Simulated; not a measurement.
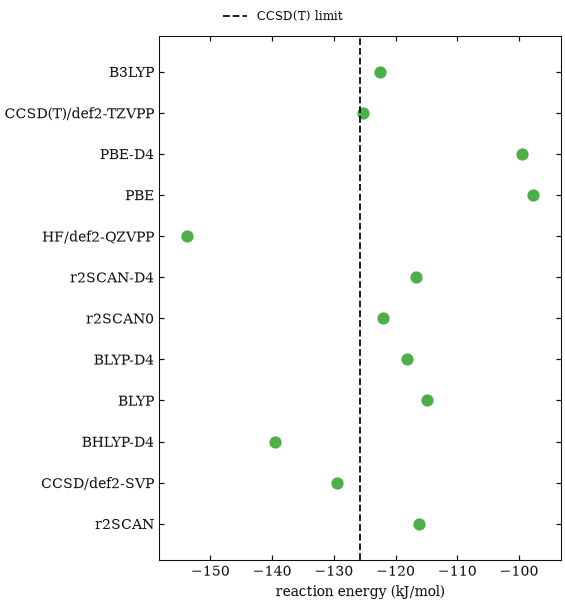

Electronic reaction energy of BSiH₄OF (OB(F)[SiH3]) + SbH₃O ([OH][SbH2]) → SiSbH₅O ([SiH3][O][SbH2]) + BH₂OF (OBF) (SMILES in brackets) at several levels (functionals in def2-TZVPP unless a basis is named), isolated molecules at PBE0-D4 triple-zeta geometries, minima by their frequencies, no zero-point or thermal terms. The line is frozen-core CCSD(T) at the basis limit (MP2 extrapolated from triple and quadruple zeta, plus CCSD(T) less MP2 in a smaller set). No dispersion term is added to B3LYP, PBE, r2SCAN0, BLYP and r2SCAN. The distance of CCSD(T)/def2-TZVPP and CCSD/def2-SVP to the limit includes basis error. Core potentials past Kr.

What range do the values span, the line included?

From −153.8 kJ/mol (HF/def2-QZVPP) to −97.7 kJ/mol (PBE).

Which level comes closest to the line (CCSD(T) limit), and which misses most?

Closest CCSD(T)/def2-TZVPP (−125.3 kJ/mol), against −125.7 kJ/mol; farthest HF/def2-QZVPP (−153.8 kJ/mol).

Known limits of this run: outer-core shells are correlated without core-valence functions, which makes the correlated values less sure; spin-orbit coupling is left out, and with Sb it can shift these values.
